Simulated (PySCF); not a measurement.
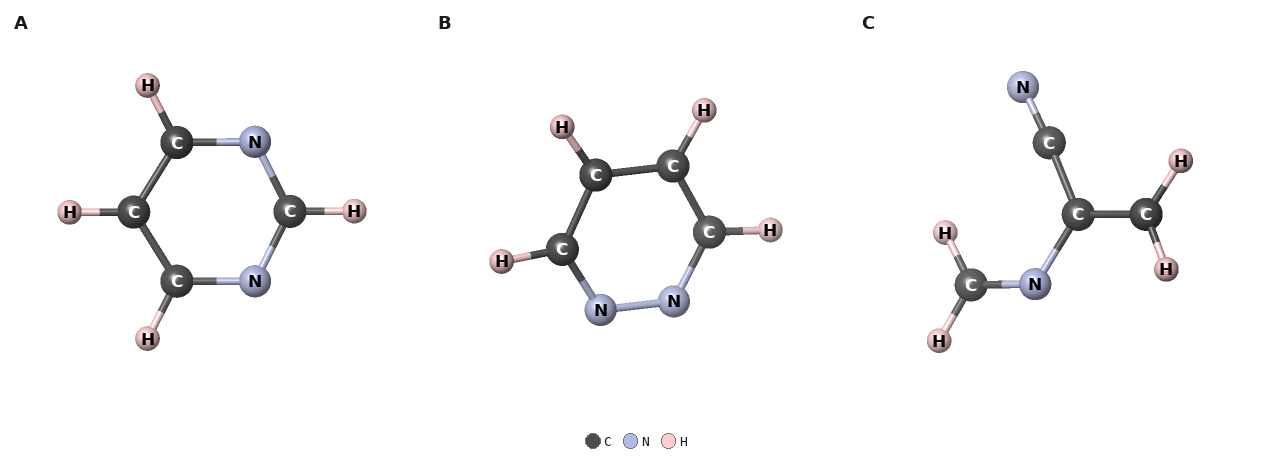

3 stationary structures of one formula. Geometries: PBE0-D3(BJ)/def2-SVP. Electronic energies: PBE0-D3(BJ)/def2-SVP (PySCF 2.14.0), without zero-point energy. No frequency run is at hand to confirm each as a minimum. Each is one conformer, not always the lowest.

**How are they related?**

They are constitutional isomers of C4H4N2: A `c1cncnc1`, B `c1ccnnc1`, C `C=NC(=C)C#N`.

**Which structure is the most stable?**

A is lowest; B lies 1.021 eV above it, C lies 1.860 eV above it.

Cost: 3 timed runs behind this (PBE0-D3(BJ)/def2-SVP geometry optimisation; inputs of 10 atoms) took 20 to 27 s of wall time each, on one thread (processor not recorded).
